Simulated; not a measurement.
# Calculations on CH7BFNO

## 1. Relaxation

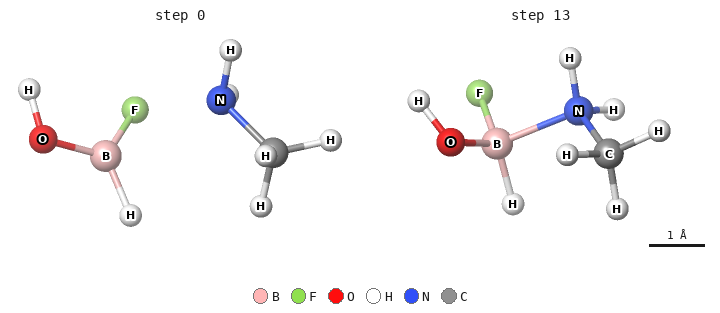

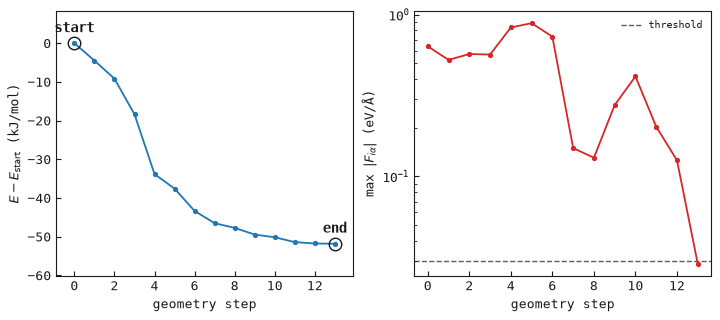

First and last geometry of a relaxation of CH7BFNO, with the history of the run. The picture is a ball-and-stick view, seen at a tilt.

The run was meant to prepare an end point of a later path (reaction) calculation, from a guessed geometry; whether the relaxed structure still is that end point isn't judged here.

These are results of RKS r2SCAN-D4/6-31G*, not measurements.

Input
```yaml
crystal:
  periodic: [false, false, false]
  atoms:
    - { symbol: B, position_ang: [0.087106, -0.475948, -0.306459] }
    - { symbol: F, position_ang: [-0.223997, -0.627256, 0.98557] }
    - { symbol: O, position_ang: [1.291052, -0.877359, -0.775895] }
    - { symbol: H, position_ang: [1.877976, -1.135292, -0.049129] }
    - { symbol: H, position_ang: [-0.75229, -0.115276, -1.078169] }
    - { symbol: "N", position_ang: [0.268331, 2.082935, 0.670934] }
    - { symbol: H, position_ang: [0.94044, 2.526332, 1.295218] }
    - { symbol: C, position_ang: [-0.543986, 3.095252, -0.002139] }
    - { symbol: H, position_ang: [-1.23423, 2.599945, -0.691444] }
    - { symbol: H, position_ang: [-1.131235, 3.748446, 0.666814] }
    - { symbol: H, position_ang: [0.119591, 3.730311, -0.598893] }
    - { symbol: H, position_ang: [-0.327958, 1.478608, 1.265691] }
basis:
  gaussian: { orbitals: "6-31G*" }
hamiltonian:
  xc: r2scan
  dispersion: d4
relax:
  f_tol: 0.03
  max_steps: 50
```

Command:
```bash
dft run input.yaml --threads 2 --pin off --max-ram 3072MiB --backend cpu --events-out ev --progress --plain --runs-dir out
```

**What do the curves and the structures tell?**

It converged. The energy falls by 51.8 kJ/mol in 13 geometry steps. The largest force component goes from 0.64 to 0.029 eV/Å. The largest moves after the best rigid fit, 1.14 Å, are those of O3 and H11. Largest moves by element: O 1.14 Å, H 1.13 Å, B 0.66 Å, N 0.65 Å, C 0.46 Å, F 0.43 Å. Near-neighbour distances that change, for instance: B1–N6 2.745 → 1.713 Å, B1–O3 1.353 → 1.422 Å, B1–F2 1.338 → 1.398 Å, B1–H5 1.196 → 1.218 Å. New bonds form, among them: B1–N6 (2.75 → 1.71 Å). Bond angles that change, for instance: F2–B1–O3 120.6° → 114.4°, O3–B1–H5 119.3° → 114.9°, F2–B1–H5 119.6° → 115.7°. The run took 45 s on 2 threads of Arm Neoverse V2 (shared host), peak memory 0.2 GiB.

```tsv
step	E − E(0), kJ/mol	largest force component, eV/Å
0	0.00	0.6371
1	-4.48	0.5258
2	-9.16	0.5715
3	-18.37	0.5672
4	-33.82	0.8343
5	-37.57	0.8862
6	-43.34	0.7316
7	-46.50	0.1499
8	-47.71	0.1305
9	-49.44	0.2765
10	-50.13	0.4155
11	-51.38	0.2032
12	-51.74	0.1259
13	-51.81	0.0289
```

## 2. Relaxation

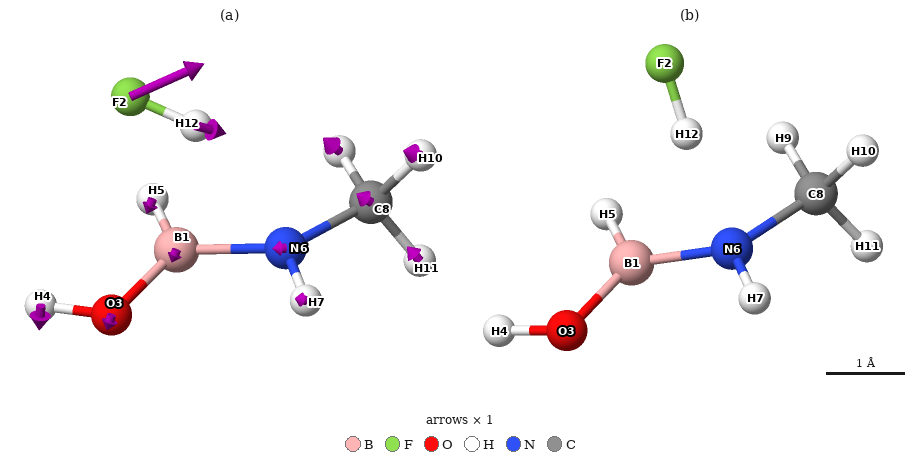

The structure of CH₇BFNO before (left) and after (right) a relaxation, at one scale. The purple arrows give the displacements, at their true length.

A ball-and-stick model, seen at a tilt.

The run was meant to prepare an end point of a later path (reaction) calculation, from a guessed geometry; whether the relaxed structure still is that end point isn't judged here.

The calculation used an electronic-structure code, RKS r2SCAN-D4/6-31G*. Set-up: no spin polarisation; force threshold 0.03 eV/Å; at most 50 steps.

### What changed between the two?

Over 14 accepted moves (17 points after the start) the energy falls by 19.4 kJ/mol. The largest force component goes from 2 to 0.013 eV/Å. The line search rejected the trial steps at points 10, 11, 13 of the run, counted from 0. The forces were under the threshold at step 15 (counted from 0), but the run went on from there. The largest move after the best rigid fit is that of F2, 1.06 Å. By element the largest moves are F 1.06 Å, H 0.49 Å, C 0.25 Å, O 0.22 Å, N 0.19 Å, B 0.18 Å. Near-neighbour distances that change, for instance: B1–N6 1.484 → 1.423 Å, F2–H12 0.934 → 0.955 Å, N6–C8 1.452 → 1.460 Å, C8–H10 1.101 → 1.096 Å.

Limits of the set-up: the start holds two separate molecules, 2.3 Å apart at their closest, whose relative position is a soft coordinate.

## 3. Path

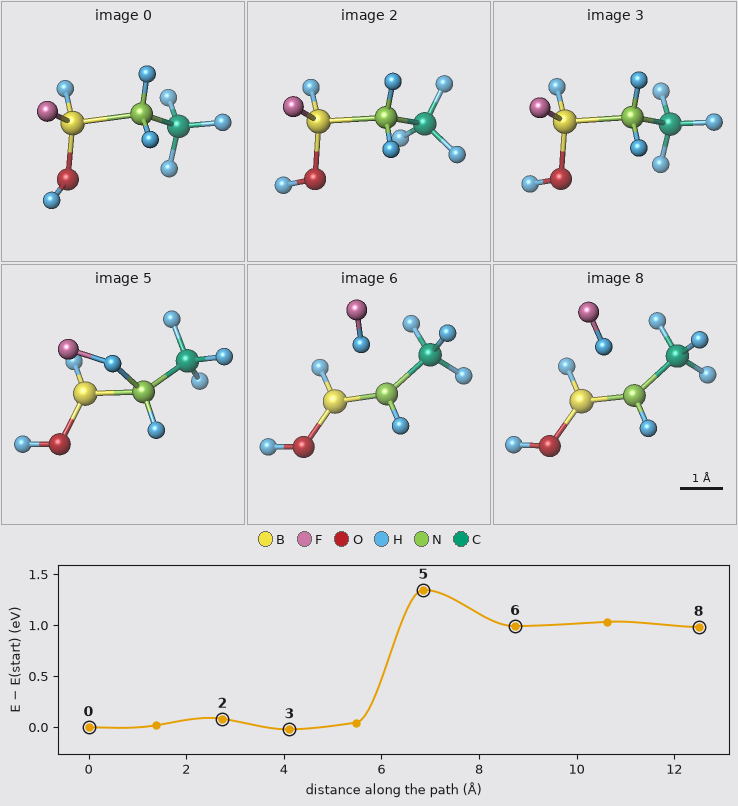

A search for the minimum-energy path of CH$_{7}$BFNO by the nudged elastic band. Images are numbered from 0 (start) to 8 (end). A ball-and-stick model, seen at a tilt.

The calculation used RKS r2SCAN-D4/6-31G*. Settings: 7 movable images; climbing image; force threshold 0.05 eV/Å; iteration limit 48; starting path through a guess of the saddle point.

Question: Describe the mechanism and the energy profile.

Answer: The path has more than one stage, and so few images may leave a stage unresolved. Breaking: B–F (1.40 → 2.97 Å), H–N (1.02 → 1.78 Å). Forming: F–H (2.61 → 0.96 Å). The highest point, image 5, lies 1.35 eV above the start and 0.36 eV above the end; the end is at +0.98 eV relative to the start. Image 3 lies below both ends, at −0.02 eV, which points to an intermediate minimum that so few images don't resolve. The profile has 3 maxima (images 2, 5, 7) with a dip at image 3, 6 (−0.02 eV, +0.99 eV), so the process runs in steps. The band converged in 30 iterations. The largest component of the band force went from 7.7 to 0.0086 eV/Å. The climbing image converged on the top of the path. Its vibrational analysis gives one imaginary mode (668i cm⁻¹), as a transition state must have.

Cost: 9.3 min on 2 threads of Arm Neoverse V2, with other jobs on the host, peak memory 0.15 GiB.
